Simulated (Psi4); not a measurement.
# Single-point calculation of PO

The run: single-point calculation of PO (Phosphorus monoxide), multiplicity 2, SMILES O=[P]. Method and program: CAM-B3LYP/def2-SVP, UKS (Psi4 1.11).

The geometry comes from this level: GFN2-xTB.

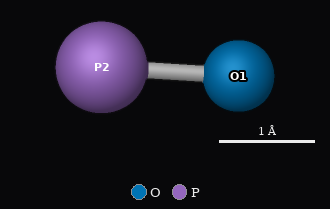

*The structure as given in the input (ball-and-stick view, seen at a tilt; atoms are numbered from 1 in the order of the input).*

Bond lengths as drawn: O–P 1.46 Å.

Input (op.dat)
```
memory 1600 MB

molecule m {
  0 2
  O      0.00000000     0.00000000     0.00000000
  P      0.00000000     0.00000000     2.74972159
  units au
  symmetry c1
}

set {
  reference uks
  puream true
  scf_type pk
  dft_radial_points 50
  dft_spherical_points 194
  maxiter 150
}

E, wfn = energy('cam-b3lyp/def2-SVP', return_wfn=True)
```

Run on 1 thread of AMD EPYC (Zen 3), 64 GiB of memory available, shared host.

Launched with:
```bash
psi4 -n 1 op.dat op.out
```

The program's output
```
Psi4 1.11 release

   => Loading Basis Set <=

    Name: DEF2-SVP
    Role: ORBITAL
    Keyword: BASIS

         ---------------------------------------------------------
                                   SCF
                              UKS Reference
                        1 Threads,   1525 MiB Core
         ---------------------------------------------------------

  ==> Geometry <==

    Molecular point group: c1
    Full point group: C_inf_v

    Geometry (in Bohr), charge = 0, multiplicity = 2:

       Center              X                  Y                   Z               Mass
    ------------   -----------------  -----------------  -----------------  -----------------
         O            0.000000000000     0.000000000000    -1.813319604112    15.994914619570
         P            0.000000000000     0.000000000000     0.936401985888    30.973761998420

  Running in c1 symmetry.

  Rotational constants: A = ************  B =      0.75483  C =      0.75483 [cm^-1]
  Rotational constants: A = ************  B =  22629.23785  C =  22629.23785 [MHz]
  Nuclear repulsion =   43.640781829116015

  Charge       = 0
  Multiplicity = 2
  Electrons    = 23
  Nalpha       = 12
  Nbeta        = 11

  ==> Algorithm <==

  SCF Algorithm Type is PK.
  DIIS enabled.
  MOM disabled.
  Fractional occupation disabled.
  Guess Type is SAD.
  Energy threshold   = 1.00e-06
  Density threshold  = 1.00e-06
  Integral threshold = 1.00e-12

  ==> Primary Basis <==

  Basis Set: DEF2-SVP
    Blend: DEF2-SVP
    Number of shells: 14
    Number of basis functions: 32
    Number of Cartesian functions: 34
    Spherical Harmonics?: true
    Max angular momentum: 2

  ==> DFT Potential <==

   => LibXC <=

    Version 7.1.2

   => Composite Functional: CAM-B3LYP <=

    CAM-B3LYP Hyb-GGA Exchange-Correlation Functional

    Deriv               =              1
    GGA                 =           TRUE
    Meta                =          FALSE

    Exchange Hybrid     =           TRUE
    MP2 Hybrid          =          FALSE

   => Exchange Functionals <=

    0.3500         Becke 88 [omega = 0.3300]
    0.4600   Short-range recipe for B88 functional - erf [omega = 0.3300]

   => Exact (HF) Exchange <=

    0.4600            HF,LR [omega = 0.3300]
    0.1900               HF

   => Correlation Functionals <=

    0.1900   Vosko, Wilk & Nusair (VWN5)
    0.8100   Lee, Yang & Parr

   => LibXC Density Thresholds  <==

    XC_HYB_GGA_XC_CAM_B3LYP:  1.00E-14

   => Molecular Quadrature <=

    Radial Scheme          =       TREUTLER
    Pruning Scheme         =           NONE
    Nuclear Scheme         =       TREUTLER

    Blocking Scheme        =         OCTREE
    BS radius alpha        =              1
    Pruning alpha          =              1
    Radial Points          =             50
    Spherical Points       =            194
    Total Points           =          18468
    Total Blocks           =            189
    Max Points             =            255
    Max Functions          =             32
    Weights Tolerance      =       1.00E-15

  ==> Integral Setup <==

  Using in-core PK algorithm.
   Calculation information:
      Number of atoms:                   2
      Number of AO shells:              14
      Number of primitives:             30
      Number of atomic orbitals:        34
      Number of basis functions:        32

      Integral cutoff                 1.00e-12
      Number of threads:                 1

  Performing in-core PK
  Using 418968 doubles for integral storage.
  We computed 5460 shell quartets total.
  Whereas there are 5565 unique shell quartets.

  Computing range-separated integrals for PK
  We computed 5460 wK shell quartets total.
  Whereas there are 5565 wK unique shell quartets.

  ==> DiskJK: Disk-Based J/K Matrices <==

    J tasked:                  Yes
    K tasked:                  Yes
    wK tasked:                 Yes
    Omega:               3.300E-01
    Memory [MiB]:             1127
    Schwarz Cutoff:          1E-12

  Cached 100.0% of DFT collocation blocks in 0.016 [GiB].

  Minimum eigenvalue in the overlap matrix is 2.7166422866E-02.
  Reciprocal condition number of the overlap matrix is 8.5003872032E-03.
    Using symmetric orthogonalization.

  ==> Pre-Iterations <==

  SCF Guess: Superposition of Atomic Densities via on-the-fly atomic UHF (no occupation information).

   -------------------------
    Irrep   Nso     Nmo
   -------------------------
     A         32      32
   -------------------------
    Total      32      32
   -------------------------

  ==> Iterations <==

                        Total Energy        Delta E     RMS |[F,P]|

   @UKS iter SAD:  -415.88134420339998   -4.15881e+02   0.00000e+00
   @UKS iter   1:  -416.19507113470252   -3.13727e-01   1.88076e-02 DIIS/ADIIS
   @UKS iter   2:  -415.68218230076803    5.12889e-01   3.86524e-02 DIIS/ADIIS
   @UKS iter   3:  -416.34109791362107   -6.58916e-01   3.31986e-03 DIIS/ADIIS
   @UKS iter   4:  -416.34497272066267   -3.87481e-03   4.96965e-04 DIIS/ADIIS
   @UKS iter   5:  -416.34509875169545   -1.26031e-04   8.14782e-05 DIIS
   @UKS iter   6:  -416.34510318220219   -4.43051e-06   1.64030e-05 DIIS
   @UKS iter   7:  -416.34510359697731   -4.14775e-07   6.91281e-06 DIIS
   @UKS iter   8:  -416.34510373782138   -1.40844e-07   3.64051e-06 DIIS
   @UKS iter   9:  -416.34510380445028   -6.66289e-08   1.61406e-06 DIIS
   @UKS iter  10:  -416.34510382228495   -1.78347e-08   5.21788e-07 DIIS
  Energy and wave function converged.

  ==> Post-Iterations <==

   Electrons on quadrature grid:
      Nalpha   =   11.9999838308 ; deviation = -1.617e-05
      Nbeta    =   10.9999872869 ; deviation = -1.271e-05
      Ntotal   =   22.9999711177 ; deviation = -2.888e-05

   @Spin Contamination Metric:   3.325349391E-03
   @S^2 Expected:                7.500000000E-01
   @S^2 Observed:                7.533253494E-01
   @S   Expected:                5.000000000E-01
   @S   Observed:                5.000000000E-01

    Orbital Energies [Eh]
    ---------------------

    Alpha Occupied:

       1A    -77.183334     2A    -19.232646     3A     -6.684273
       4A     -4.852741     5A     -4.848941     6A     -4.847515
       7A     -1.097783     8A     -0.618082     9A     -0.478735
      10A     -0.457035    11A     -0.451525    12A     -0.246477

    Alpha Virtual:

      13A     -0.059730    14A      0.110287    15A      0.291012
      16A      0.566989    17A      0.567442    18A      0.577357
      19A      0.579552    20A      0.632576    21A      0.669182
      22A      0.679625    23A      0.887092    24A      1.053487
      25A      1.056744    26A      1.209991    27A      1.253978
      28A      2.672274    29A      2.673023    30A      2.845248
      31A      2.845728    32A      3.379682

    Beta Occupied:

       1A    -77.180200     2A    -19.224752     3A     -6.680941
       4A     -4.850880     5A     -4.845833     6A     -4.837966
       7A     -1.082777     8A     -0.586983     9A     -0.450538
      10A     -0.433252    11A     -0.426136

    Beta Virtual:

      12A     -0.049178    13A     -0.015803    14A      0.121533
      15A      0.301692    16A      0.571889    17A      0.596907
      18A      0.616682    19A      0.617910    20A      0.640446
      21A      0.684516    22A      0.714280    23A      0.894879
      24A      1.060705    25A      1.077852    26A      1.221144
      27A      1.260477    28A      2.695057    29A      2.695175
      30A      2.849260    31A      2.869208    32A      3.390418

    Final Occupation by Irrep:
              A
    DOCC [    11 ]
    SOCC [     1 ]
    NA   [    12 ]
    NB   [    11 ]

  @UKS Final Energy:  -416.34510382228495

   => Energetics <=

    Nuclear Repulsion Energy =             43.6407818291160154
    One-Electron Energy =                -661.7250046073839940
    Two-Electron Energy =                 225.8277551356636934
    DFT Exchange-Correlation Energy =     -24.0886361796806696
    Empirical Dispersion Energy =           0.0000000000000000
    VV10 Nonlocal Energy =                  0.0000000000000000
    Total Energy =                       -416.3451038222850116

  UHF NO Occupations:
  HONO-2 :   10  A 1.9993971
  HONO-1 :   11  A 1.9990062
  HONO-0 :   12  A 1.0000000
  LUNO+0 :   13  A 0.0009938
  LUNO+1 :   14  A 0.0006029
  LUNO+2 :   15  A 0.0000448
  LUNO+3 :   16  A 0.0000169

Computation Completed

Properties will be evaluated at   0.000000,   0.000000,   0.000000 [a0]

Properties computed using the SCF density matrix

 Multipole Moments:

 ------------------------------------------------------------------------------------
     Multipole            Electronic (a.u.)      Nuclear  (a.u.)        Total (a.u.)
 ------------------------------------------------------------------------------------

 L = 1.  Multiply by 2.5417464519 to convert [e a0] to [Debye]
 Dipole X            :          0.0000000            0.0000000            0.0000000
 Dipole Y            :         -0.0000000            0.0000000           -0.0000000
 Dipole Z            :          1.2610548           -0.4605270            0.8005278
 Magnitude           :                                                    0.8005278

 ------------------------------------------------------------------------------------

	total time  =          2 seconds =       0.03 minutes

    Psi4 run time: 0:00:02.13
```

Summary

| quantity | value |
| --- | --- |
| outcome | converged |
| total energy | −416.345104 hartree |
| basis functions | 32 |
| ⟨S²⟩ | 0.753 |
| dipole moment | 2.03 D |
| wall time | 4.2 s |
| peak memory | 0.19 GiB |
